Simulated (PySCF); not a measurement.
**C₄H₈OSi₂: density, localisation and related maps**

```yaml
atoms:
  - { symbol: C, position_ang: [2.9526, -0.2538, -1.0668] }
  - { symbol: C, position_ang: [1.9237, -0.1761, -0.4296] }
  - { symbol: C, position_ang: [0.6760, -0.0540, 0.2983] }
  - { symbol: C, position_ang: [-0.3813, -1.1383, -0.0398] }
  - { symbol: Si, position_ang: [-2.0563, -0.4702, 0.5467] }
  - { symbol: O, position_ang: [-1.7781, 1.1816, 0.3973] }
  - { symbol: Si, position_ang: [-0.2038, 1.6284, 0.0326] }
  - { symbol: H, position_ang: [3.8664, -0.3260, -1.6262] }
  - { symbol: H, position_ang: [0.8943, -0.0942, 1.3826] }
  - { symbol: H, position_ang: [-0.1066, -2.1161, 0.3866] }
  - { symbol: H, position_ang: [-0.4298, -1.2717, -1.1341] }
  - { symbol: H, position_ang: [-3.1967, -0.8928, -0.3145] }
  - { symbol: H, position_ang: [-2.3576, -0.8100, 1.9692] }
  - { symbol: H, position_ang: [0.2798, 2.6820, 0.9671] }
  - { symbol: H, position_ang: [-0.0944, 2.0934, -1.3791] }
```

Geometry: PBE0-D3(BJ)/def2-SVP.

Method: PBE0/pcSseg-1, SCF density, gas phase, non-relativistic in PySCF 2.14.0.

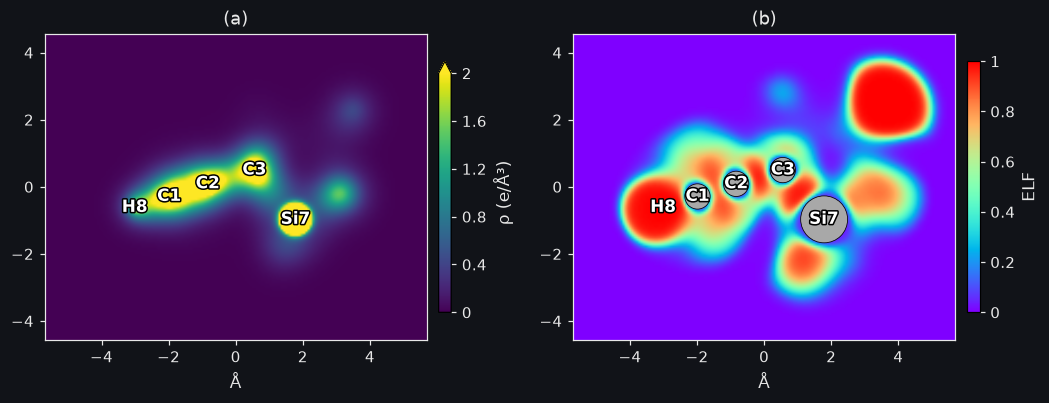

Figure 1. (a) total electron density; (b) ELF on the plane of atoms C2, C3 and Si7. Grey discs cover the atomic cores in the ELF map.

**Read the bonding off the picture.**

- The plane passes through C, Si and H nuclei.
- C–C (1.21 Å): ρ at the midpoint is about 2.7 e/Å³; the ELF peaks at about 0.85 between the atoms: a multiple bond.
- C–Si (1.92 Å): ρ at the midpoint is about 0.91 e/Å³; the ELF peaks at about 0.95 between the atoms, as expected for a covalent bond.
- C–H (1.07 Å): ρ at the midpoint is about 2 e/Å³; the ELF climbs to about 1 towards the hydrogen, as it does in any bond to H: an ordinary covalent bond to hydrogen.
- The ELF also peaks beside O6, away from the bonds: lone-pair regions.

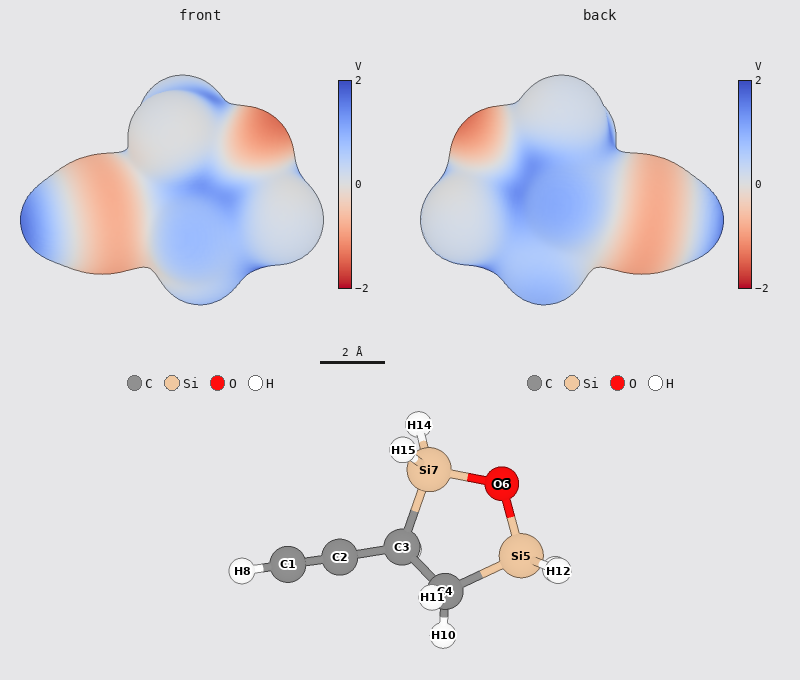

Figure 2. The molecular electrostatic potential painted on the density surface at 0.002 e/bohr³, seen from the front and from behind; the colour scale runs from red (negative) to blue (positive). The bare structure is drawn below in the same view.

**Where is the surface potential most negative and most positive?**

The most negative region (about −1.3 V, or −30 kcal/mol for a unit charge) lies over O6, the most positive (about +1.6 V, or +37 kcal/mol for a unit charge) over Si5 and H8. O6 is a likely acceptor of a hydrogen bond.

**What dipole moment does the calculation give?**

Its dipole moment is 1.06 D.

Run time: the PBE0/pcSseg-1 NMR shielding run behind this (15 atoms in its input) took 57 s of wall time on one thread of Arm Neoverse N1, with a peak memory of 0.82 GiB. The host was shared, so the time is rough.
